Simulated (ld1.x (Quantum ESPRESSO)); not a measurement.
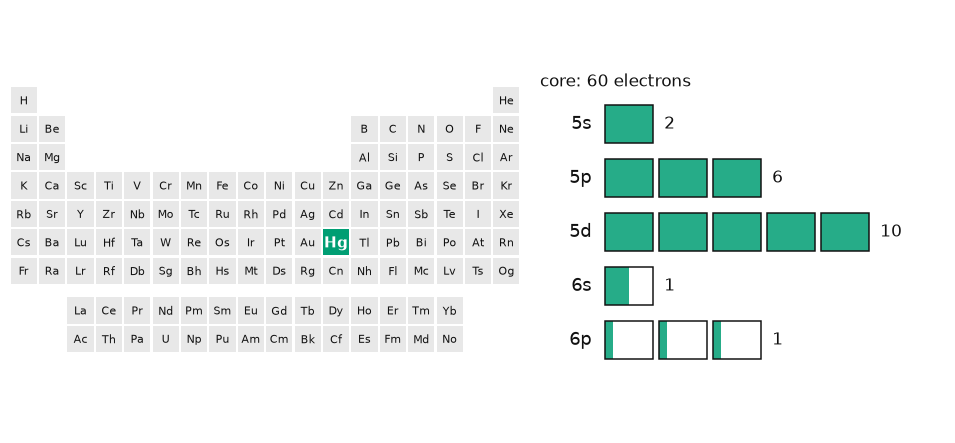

Left, the place of mercury in the periodic table; right, the valence shells of the reference configuration: a box for each of the 2l + 1 orbitals, shaded by the share of the shell that is filled, with the electron count at the right.

## Hg: pseudopotential generation (part 1 of 2)

System: mercury (Hg, Z = 80), core [Kr] 4d10 4f14, reference valence 5s2 5p6 5d10 6s1 6p1, valence charge 20.
Method: PAW potential, LDA (PZ), scalar-relativistic, made with ld1.x (Quantum ESPRESSO) 7.5.

## The input
```
 &input
   title='Hg', zed=80., rel=1, dft='PZ', iswitch=3,
   config='[Xe] 4f14 5d10 6s1 6p1',
   nld=3, rlderiv=2.00, eminld=-11.0, emaxld=5.0, deld=0.04
 /
 &inputp
   pseudotype=3, lpaw=.true., tm=.true., lloc=-2, rcloc=1.45,
   nlcc=.true., rcore=1.05,
   which_augfun='BESSEL', rmatch_augfun=1.05,
   file_pseudopw='Hg.UPF', file_wfcaegen='ae.wfc', file_wfcncgen='nc.wfc', file_beta='beta', file_chi='chi', file_wfcusgen='us.wfc'
 /
6
5S  1  0   2.00   0.00  1.30  1.65  0.0
6S  2  0   1.00   0.00  1.30  1.65  0.0
5P  2  1   6.00   0.00  1.35  1.50  0.0
6P  3  1   1.00   0.00  1.35  1.50  0.0
5D  3  2  10.00   0.00  1.50  1.85  0.0
5D  3  2   0.00  -0.75  1.50  1.85  0.0
 &test
   configts(1)='5s2 5p6 5d10 6s1 6p1'
 /
```

## Input of the test run
```
 &input
   title='Hg', zed=80., rel=1, dft='PZ', iswitch=2,
   config='[Xe] 4f14 5d10 6s1 6p1'
 /
 &test
   file_pseudo='Hg.UPF', nconf=10,
   configts(1)='5s2 5p6 5d10 6s1 6p1',
   configts(2)='5s2 5p6 5d10 6s2 6p0',
   configts(3)='5s2 5p6 5d10 6s1 6p0',
   configts(4)='5s2 5p6 5d10 6s0 6p0',
   configts(5)='5s1 5p6 5d10 6s2 6p0',
   configts(6)='5s2 5p6 5d10 6s0 6p1',
   configts(7)='5s2 5p6 5d9 6s2 6p0',
   configts(8)='5s2 5p6 5d8 6s0 6p0',
   configts(9)='5s2 5p6 5d10 6s1 6p1', lsdts(9)=1,
   configts(10)='5s2 5p6 5d10 6s1 6p0', lsdts(10)=1
 /
```

Hardware: 1 CPU thread, shared host.

Run as:
```bash
ld1.x < Hg.in > Hg.out
```

## Log
```
     Program LD1 v.7.5
     --------------------------- All-electron run ----------------------------

     Hg
     scalar relativistic calculation

     atomic number is 80.00
     dft =PZ   lsd =0 sic =0 latt =0  beta=0.20 tr2=1.0E-14
     Exchange-correlation= PZ
                           (   1   1   0   0   0   0   0)
     mesh =1279 r(mesh) =  98.78773 a.u. xmin = -7.00 dx = 0.01250
     1 Ry =  13.60569312 eV, c = 137.03599908

     n l     nl                  e(Ry)          e(Ha)          e(eV)
     1 0     1S 1( 2.00)     -6109.5066     -3054.7533    -83124.0721
     2 0     2S 1( 2.00)     -1083.0250      -541.5125    -14735.3054
     2 1     2P 1( 6.00)      -934.1739      -467.0869    -12710.0830
     3 0     3S 1( 2.00)      -257.1036      -128.5518     -3498.0734
     3 1     3P 1( 6.00)      -214.1108      -107.0554     -2913.1265
     4 0     4S 1( 2.00)       -56.6054       -28.3027      -770.1560
     4 1     4P 1( 6.00)       -42.5081       -21.2541      -578.3527
     3 2     3D 1(10.00)      -168.8389       -84.4195     -2297.1708
     5 0     5S 1( 2.00)        -8.8765        -4.4382      -120.7705
     5 1     5P 1( 6.00)        -5.0699        -2.5350       -68.9801
     4 2     4D 1(10.00)       -25.7899       -12.8950      -350.8895
     4 3     4F 1(14.00)        -7.2419        -3.6210       -98.5317
     5 2     5D 1(10.00)        -0.8957        -0.4479       -12.1870
     6 0     6S 1( 1.00)        -0.6389        -0.3194        -8.6922
     6 1     6P 1( 1.00)        -0.1678        -0.0839        -2.2833

     final scf error:  1.8E-16 reached in  35 iterations

     Etot =  -39223.510779 Ry,  -19611.755390 Ha, -533663.050867 eV

     Ekin =   44032.644430 Ry,   22016.322215 Ha,  599094.647504 eV
     Encl =  -97733.351110 Ry,  -48866.675555 Ha,-1329729.983078 eV
     Eh   =   15196.235245 Ry,    7598.117623 Ha,  206755.313373 eV
     Exc  =    -719.039345 Ry,    -359.519672 Ha,   -9783.028666 eV

     normalization and overlap integrals

     s(1S/1S) =  1.000000  <r> =   0.0166  <r2> =    0.0004  r(max) =   0.0102
     s(2S/2S) =  1.000000  <r> =   0.0700  <r2> =    0.0058  r(max) =   0.0589
     s(2P/2P) =  1.000000  <r> =   0.0633  <r2> =    0.0049  r(max) =   0.0488
     s(3S/3S) =  1.000000  <r> =   0.1808  <r2> =    0.0374  r(max) =   0.1662
     s(3P/3P) =  1.000000  <r> =   0.1822  <r2> =    0.0385  r(max) =   0.1662
     s(4S/4S) =  1.000000  <r> =   0.3994  <r2> =    0.1801  r(max) =   0.3746
     s(4P/4P) =  1.000000  <r> =   0.4258  <r2> =    0.2060  r(max) =   0.3938
     s(3D/3D) =  1.000000  <r> =   0.1651  <r2> =    0.0319  r(max) =   0.1361
     s(5S/5S) =  1.000000  <r> =   0.9004  <r2> =    0.9095  r(max) =   0.8232
     s(5P/5P) =  1.000000  <r> =   1.0384  <r2> =    1.2199  r(max) =   0.9212
     s(4D/4D) =  1.000000  <r> =   0.4492  <r2> =    0.2331  r(max) =   0.4037
     s(4F/4F) =  1.000000  <r> =   0.4826  <r2> =    0.2811  r(max) =   0.3653
     s(5D/5D) =  1.000000  <r> =   1.4851  <r2> =    2.6232  r(max) =   1.1682
     s(6S/6S) =  1.000000  <r> =   2.6088  <r2> =    7.7923  r(max) =   2.1554
     s(6P/6P) =  1.000000  <r> =   4.0599  <r2> =   19.5021  r(max) =   3.0971

     ------------------------ End of All-electron run ------------------------

     --------------------- Generating PAW atomic setup --------------------

      Generating local potential from pseudized AE potential:
      Matching radius rcloc =   1.4500
      Enforcing V''(0)=0 (lloc=-2)

      Local pseudo, rcloc= 1.445 Estimated cut-off energy=    15.51 Ry

      Computing core charge for nlcc:

       r > 1.06 : true rho core
       r < 1.06 : rho core = a sin(br)/r    a=   5.26  b=   2.63

      Integrated core pseudo-charge :   2.57
      Wfc-us  5S rcutus= 1.637  Estimated cut-off energy=    21.49 Ry
      Wfc-us  6S rcutus= 1.637  Estimated cut-off energy=    43.57 Ry
      Wfc-us  5P rcutus= 1.481  Estimated cut-off energy=    38.47 Ry
      Wfc-us  6P rcutus= 1.481  Estimated cut-off energy=    68.13 Ry
      Wfc-us  5D rcutus= 1.855  Estimated cut-off energy=    34.04 Ry
      Wfc-us  5D rcutus= 1.855  Estimated cut-off energy=    34.72 Ry

     Required augmentation: BESSEL   radius:    1.050000
     Suggested rho cutoff for augmentation:  88.86 Ry

     Estimated PAW energy = -989.448298 Ryd

     The PAW screened D coefficients
     1.51690     3.54991     0.00000     0.00000     0.00000     0.00000
     3.54991     1.77449     0.00000     0.00000     0.00000     0.00000
     0.00000     0.00000    -0.94273    -0.01384     0.00000     0.00000
     0.00000     0.00000    -0.01384    -0.08479     0.00000     0.00000
     0.00000     0.00000     0.00000     0.00000    -0.63643    -0.36353
     0.00000     0.00000     0.00000     0.00000    -0.36353    -0.20747

     The PAW descreened D coefficients (US)
    -1.05897    -1.99774     0.00000     0.00000     0.00000     0.00000
    -1.99774    -2.80908     0.00000     0.00000     0.00000     0.00000
     0.00000     0.00000    -2.21913    -1.12369     0.00000     0.00000
     0.00000     0.00000    -1.12369    -0.56561     0.00000     0.00000
     0.00000     0.00000     0.00000     0.00000     1.99883     1.17859
     0.00000     0.00000     0.00000     0.00000     1.17859     0.69476

     ------------------- End of pseudopotential generation -------------------

     --------------------------- All-electron run ----------------------------

     Hg
     scalar relativistic calculation

     atomic number is 80.00
     dft = SLA  PZ   NOGX NOGC   lsd =0 sic =0 latt =0  beta=0.20 tr2=1.0E-14
     Exchange-correlation=  SLA  PZ   NOGX NOGC
                           (   1   1   0   0   0   0   0)
     mesh =1279 r(mesh) =  98.78773 a.u. xmin = -7.00 dx = 0.01250
     1 Ry =  13.60569312 eV, c = 137.03599908

     n l     nl                  e(Ry)          e(Ha)          e(eV)
     1 0     1S 1( 2.00)     -6109.5066     -3054.7533    -83124.0721
     2 0     2S 1( 2.00)     -1083.0250      -541.5125    -14735.3054
     2 1     2P 1( 6.00)      -934.1739      -467.0869    -12710.0830
     3 0     3S 1( 2.00)      -257.1036      -128.5518     -3498.0734
     3 1     3P 1( 6.00)      -214.1108      -107.0554     -2913.1265
     4 0     4S 1( 2.00)       -56.6054       -28.3027      -770.1560
     4 1     4P 1( 6.00)       -42.5081       -21.2541      -578.3527
     3 2     3D 1(10.00)      -168.8389       -84.4195     -2297.1708
     5 0     5S 1( 2.00)        -8.8765        -4.4382      -120.7705
     5 1     5P 1( 6.00)        -5.0699        -2.5350       -68.9801
     4 2     4D 1(10.00)       -25.7899       -12.8950      -350.8895
     4 3     4F 1(14.00)        -7.2419        -3.6210       -98.5317
     5 2     5D 1(10.00)        -0.8957        -0.4479       -12.1870
     6 0     6S 1( 1.00)        -0.6389        -0.3194        -8.6922
     6 1     6P 1( 1.00)        -0.1678        -0.0839        -2.2833

     final scf error:  1.8E-16 reached in  35 iterations

     Etot =  -39223.510779 Ry,  -19611.755390 Ha, -533663.050867 eV

     Ekin =   44032.644430 Ry,   22016.322215 Ha,  599094.647504 eV
     Encl =  -97733.351110 Ry,  -48866.675555 Ha,-1329729.983078 eV
     Eh   =   15196.235245 Ry,    7598.117623 Ha,  206755.313373 eV
     Exc  =    -719.039345 Ry,    -359.519672 Ha,   -9783.028666 eV

     normalization and overlap integrals

     s(1S/1S) =  1.000000  <r> =   0.0166  <r2> =    0.0004  r(max) =   0.0102
     s(2S/2S) =  1.000000  <r> =   0.0700  <r2> =    0.0058  r(max) =   0.0589
     s(2P/2P) =  1.000000  <r> =   0.0633  <r2> =    0.0049  r(max) =   0.0488
     s(3S/3S) =  1.000000  <r> =   0.1808  <r2> =    0.0374  r(max) =   0.1662
     s(3P/3P) =  1.000000  <r> =   0.1822  <r2> =    0.0385  r(max) =   0.1662
     s(4S/4S) =  1.000000  <r> =   0.3994  <r2> =    0.1801  r(max) =   0.3746
     s(4P/4P) =  1.000000  <r> =   0.4258  <r2> =    0.2060  r(max) =   0.3938
     s(3D/3D) =  1.000000  <r> =   0.1651  <r2> =    0.0319  r(max) =   0.1361
     s(5S/5S) =  1.000000  <r> =   0.9004  <r2> =    0.9095  r(max) =   0.8232
     s(5P/5P) =  1.000000  <r> =   1.0384  <r2> =    1.2199  r(max) =   0.9212
     s(4D/4D) =  1.000000  <r> =   0.4492  <r2> =    0.2331  r(max) =   0.4037
     s(4F/4F) =  1.000000  <r> =   0.4826  <r2> =    0.2811  r(max) =   0.3653
     s(5D/5D) =  1.000000  <r> =   1.4851  <r2> =    2.6232  r(max) =   1.1682
     s(6S/6S) =  1.000000  <r> =   2.6088  <r2> =    7.7923  r(max) =   2.1554
     s(6P/6P) =  1.000000  <r> =   4.0599  <r2> =   19.5021  r(max) =   3.0971

     ------------------------ End of All-electron run ------------------------

     Computing logarithmic derivative in   2.01223
     Computing logarithmic derivative in   2.01223
     Computing the partial wave expansion
     R is outside the sphere for l=    0 j= 0.00
     R is outside the sphere for l=    0 j= 0.00
     R is outside the sphere for l=    1 j= 0.00
     R is outside the sphere for l=    1 j= 0.00
     R is outside the sphere for l=    2 j= 0.00
     R is outside the sphere for l=    2 j= 0.00

     ---------------------- Testing the pseudopotential ----------------------

     Hg
     scalar relativistic calculation

     atomic number is 80.00   valence charge is 20.00
     dft = SLA  PZ   NOGX NOGC   lsd =0 sic =0 latt =0  beta=0.20 tr2=1.0E-14
     mesh =1279 r(mesh) =  98.78773 xmin = -7.00 dx = 0.01250

     n l     nl             e AE (Ry)        e PS (Ry)    De AE-PS (Ry)
     1 0     5S   1( 2.00)       -8.87647       -8.87666        0.00019
     2 1     5P   1( 6.00)       -5.06994       -5.07025        0.00031
     3 2     5D   1(10.00)       -0.89573       -0.89585        0.00013
     2 0     6S   1( 1.00)       -0.63887       -0.63891        0.00005
     3 1     6P   1( 1.00)       -0.16782       -0.16782        0.00000

     eps = 5.9E-15  iter = 13

     Etot =  -39223.510779 Ry,  -19611.755390 Ha, -533663.050867 eV
     Etotps =  -989.454838 Ry,    -494.727419 Ha,  -13462.218878 eV

     Ekin =     515.770312 Ry,     257.885156 Ha,    7017.412587 eV
     Encl =   -1045.923388 Ry,    -522.961694 Ha,  -14230.512645 eV
     Ehrt =     259.735162 Ry,     129.867581 Ha,    3533.876903 eV
     Ecxc =    -719.036923 Ry,    -359.518462 Ha,   -9782.995723 eV
     (Ecc =      -3.202577 Ry,      -1.601288 Ha,     -43.573274 eV)

     ---------------------- End of pseudopotential test ----------------------
```

## Output of the test run (extracts)
```
     ---------------------- Testing the pseudopotential ----------------------

     Hg
     scalar relativistic calculation

     atomic number is 80.00   valence charge is 20.00
     dft =SLA  PZ   NOGX NOGC   lsd =0 sic =0 latt =0  beta=0.20 tr2=1.0E-14
     mesh =1279 r(mesh) =  98.78773 xmin = -7.00 dx = 0.01250

     n l     nl             e AE (Ry)        e PS (Ry)    De AE-PS (Ry)
     1 0     5S   1( 2.00)       -8.87647       -8.87666        0.00019
     2 1     5P   1( 6.00)       -5.06994       -5.07025        0.00031
     3 2     5D   1(10.00)       -0.89573       -0.89585        0.00013
     2 0     6S   1( 1.00)       -0.63887       -0.63891        0.00005
     3 1     6P   1( 1.00)       -0.16782       -0.16782        0.00000

     eps = 7.9E-15  iter = 13

     Etot =  -39223.510779 Ry,  -19611.755390 Ha, -533663.050868 eV
     Etotps =  -989.454837 Ry,    -494.727419 Ha,  -13462.218875 eV

     Ekin =     515.770307 Ry,     257.885154 Ha,    7017.412524 eV
     Encl =   -1045.923383 Ry,    -522.961691 Ha,  -14230.512579 eV
     Ehrt =     259.735162 Ry,     129.867581 Ha,    3533.876902 eV
     Ecxc =    -719.036923 Ry,    -359.518462 Ha,   -9782.995721 eV
     (Ecc =      -3.202577 Ry,      -1.601288 Ha,     -43.573274 eV)

     ---------------------- End of pseudopotential test ----------------------

     ---------------------- Testing the pseudopotential ----------------------

     Hg
     scalar relativistic calculation

     atomic number is 80.00   valence charge is 20.00
     dft =SLA  PZ   NOGX NOGC   lsd =0 sic =0 latt =0  beta=0.20 tr2=1.0E-14
     mesh =1279 r(mesh) =  98.78773 xmin = -7.00 dx = 0.01250

     n l     nl             e AE (Ry)        e PS (Ry)    De AE-PS (Ry)
     1 0     5S   1( 2.00)       -8.71399       -8.71762        0.00363
     2 1     5P   1( 6.00)       -4.90676       -4.90037       -0.00639  !
     3 2     5D   1(10.00)       -0.74000       -0.74092        0.00092
     2 0     6S   1( 2.00)       -0.52439       -0.52549        0.00110
     3 1     6P   1( 0.00)       -0.08736       -0.08634       -0.00102

     eps = 9.6E-15  iter = 19

     Etot =  -39223.963748 Ry,  -19611.981874 Ha, -533669.213822 eV
     Etotps =  -989.909076 Ry,    -494.954538 Ha,  -13468.399111 eV
     dEtot_ae =      -0.452969 Ry
     dEtot_ps =      -0.454239 Ry,   Delta E=       0.001270 Ry

     Ekin =     519.499522 Ry,     259.749761 Ha,    7068.151070 eV
     Encl =   -1052.982329 Ry,    -526.491164 Ha,  -14326.554430 eV
     Ehrt =     262.887110 Ry,     131.443555 Ha,    3576.761342 eV
     Ecxc =    -719.313379 Ry,    -359.656689 Ha,   -9786.757093 eV
     (Ecc =      -3.202577 Ry,      -1.601288 Ha,     -43.573274 eV)

     ---------------------- End of pseudopotential test ----------------------

     ---------------------- Testing the pseudopotential ----------------------

     Hg
     scalar relativistic calculation

     atomic number is 80.00   valence charge is 20.00
     dft =SLA  PZ   NOGX NOGC   lsd =0 sic =0 latt =0  beta=0.20 tr2=1.0E-14
     mesh =1279 r(mesh) =  98.78773 xmin = -7.00 dx = 0.01250

     n l     nl             e AE (Ry)        e PS (Ry)    De AE-PS (Ry)
     1 0     5S   1( 2.00)       -9.38540       -9.38558        0.00018
     2 1     5P   1( 6.00)       -5.57991       -5.57667       -0.00324
     3 2     5D   1(10.00)       -1.40385       -1.40412        0.00027
     2 0     6S   1( 1.00)       -1.11066       -1.11126        0.00060
     3 1     6P   1( 0.00)       -0.56438       -0.56382       -0.00055

     eps = 8.2E-15  iter = 14

     Etot =  -39223.151752 Ry,  -19611.575876 Ha, -533658.166050 eV
     Etotps =  -989.095842 Ry,    -494.547921 Ha,  -13457.334497 eV
     dEtot_ae =       0.359028 Ry
     dEtot_ps =       0.358995 Ry,   Delta E=       0.000032 Ry

     Ekin =     517.001973 Ry,     258.500986 Ha,    7034.170184 eV
     Encl =   -1037.166213 Ry,    -518.583107 Ha,  -14111.365214 eV
     Ehrt =     249.838913 Ry,     124.919456 Ha,    3399.231578 eV
     Ecxc =    -718.770514 Ry,    -359.385257 Ha,   -9779.371045 eV
     (Ecc =      -3.202577 Ry,      -1.601288 Ha,     -43.573274 eV)

     ---------------------- End of pseudopotential test ----------------------

     ---------------------- Testing the pseudopotential ----------------------

     Hg
     scalar relativistic calculation

     atomic number is 80.00   valence charge is 20.00
     dft =SLA  PZ   NOGX NOGC   lsd =0 sic =0 latt =0  beta=0.20 tr2=1.0E-14
     mesh =1279 r(mesh) =  98.78773 xmin = -7.00 dx = 0.01250

     n l     nl             e AE (Ry)        e PS (Ry)    De AE-PS (Ry)
     1 0     5S   1( 2.00)      -10.13340      -10.13219       -0.00121
     2 1     5P   1( 6.00)       -6.32868       -6.32917        0.00049
     3 2     5D   1(10.00)       -2.13676       -2.13668       -0.00008
     2 0     6S   1( 0.00)       -1.74819       -1.74827        0.00008
     3 1     6P   1( 0.00)       -1.10718       -1.10752        0.00034

     eps = 6.9E-15  iter = 24

     Etot =  -39221.726158 Ry,  -19610.863079 Ha, -533638.769860 eV
     Etotps =  -987.669486 Ry,    -493.834743 Ha,  -13437.927938 eV
     dEtot_ae =       1.784621 Ry
     dEtot_ps =       1.785351 Ry,   Delta E=      -0.000730 Ry

     Ekin =     513.677565 Ry,     256.838783 Ha,    6988.939316 eV
     Encl =   -1019.204646 Ry,    -509.602323 Ha,  -13866.985641 eV
     Ehrt =     236.028189 Ry,     118.014095 Ha,    3211.327109 eV
     Ecxc =    -718.170595 Ry,    -359.085297 Ha,   -9771.208721 eV
     (Ecc =      -3.202577 Ry,      -1.601288 Ha,     -43.573274 eV)

     ---------------------- End of pseudopotential test ----------------------

     ---------------------- Testing the pseudopotential ----------------------

     Hg
     scalar relativistic calculation

     atomic number is 80.00   valence charge is 20.00
     dft =SLA  PZ   NOGX NOGC   lsd =0 sic =0 latt =0  beta=0.20 tr2=1.0E-14
     mesh =1279 r(mesh) =  98.78773 xmin = -7.00 dx = 0.01250

     n l     nl             e AE (Ry)        e PS (Ry)    De AE-PS (Ry)
     1 0     5S   1( 1.00)       -9.83855       -9.83855        0.00000
     2 1     5P   1( 6.00)       -5.97859       -7.18847        1.20988  !
     3 2     5D   1(10.00)       -1.67717       -2.71324        1.03607  !
     2 0     6S   1( 2.00)       -1.20932       -1.99404        0.78471  !
     3 1     6P   1( 0.00)       -0.61842       -0.46360       -0.15482  !

     eps = 6.4E-16  iter = 35

     Etot =  -39214.707597 Ry,  -19607.353798 Ha, -533543.277470 eV
     Etotps =  -980.031030 Ry,    -490.015515 Ha,  -13334.001444 eV
     dEtot_ae =       8.803182 Ry
     dEtot_ps =       9.423807 Ry,   Delta E=      -0.620625 Ry

     Ekin =     461.924630 Ry,     230.962315 Ha,    6284.804767 eV
     Encl =    -949.946544 Ry,    -474.973272 Ha,  -12924.681166 eV
     Ehrt =     223.693756 Ry,     111.846878 Ha,    3043.508604 eV
     Ecxc =    -715.702872 Ry,    -357.851436 Ha,   -9737.633649 eV
     (Ecc =      -3.202577 Ry,      -1.601288 Ha,     -43.573274 eV)

     ---------------------- End of pseudopotential test ----------------------

     ---------------------- Testing the pseudopotential ----------------------

     Hg
     scalar relativistic calculation

     atomic number is 80.00   valence charge is 20.00
     dft =SLA  PZ   NOGX NOGC   lsd =0 sic =0 latt =0  beta=0.20 tr2=1.0E-14
     mesh =1279 r(mesh) =  98.78773 xmin = -7.00 dx = 0.01250

     n l     nl             e AE (Ry)        e PS (Ry)    De AE-PS (Ry)
     1 0     5S   1( 2.00)       -9.52279       -9.52177       -0.00103
     2 1     5P   1( 6.00)       -5.71728       -5.72131        0.00403
     3 2     5D   1(10.00)       -1.53225       -1.53161       -0.00064
     2 0     6S   1( 0.00)       -1.20322       -1.20241       -0.00081
     3 1     6P   1( 1.00)       -0.63926       -0.63984        0.00058

     eps = 5.2E-15  iter = 17

     Etot =  -39222.597644 Ry,  -19611.298822 Ha, -533650.627037 eV
     Etotps =  -988.541893 Ry,    -494.270946 Ha,  -13449.797632 eV
     dEtot_ae =       0.913135 Ry
     dEtot_ps =       0.912945 Ry,   Delta E=       0.000190 Ry

     Ekin =     512.807916 Ry,     256.403958 Ha,    6977.107132 eV
     Encl =   -1030.141821 Ry,    -515.070911 Ha,  -14015.793496 eV
     Ehrt =     247.291585 Ry,     123.645792 Ha,    3364.573417 eV
     Ecxc =    -718.499572 Ry,    -359.249786 Ha,   -9775.684684 eV
     (Ecc =      -3.202577 Ry,      -1.601288 Ha,     -43.573274 eV)

     ---------------------- End of pseudopotential test ----------------------
```

(Continued in part 2.) Outcome of the run: generated, but the overlap operator is not positive, so unusable.

Run time: the calculation behind this took 6.2 s of wall time on one thread (processor not recorded).
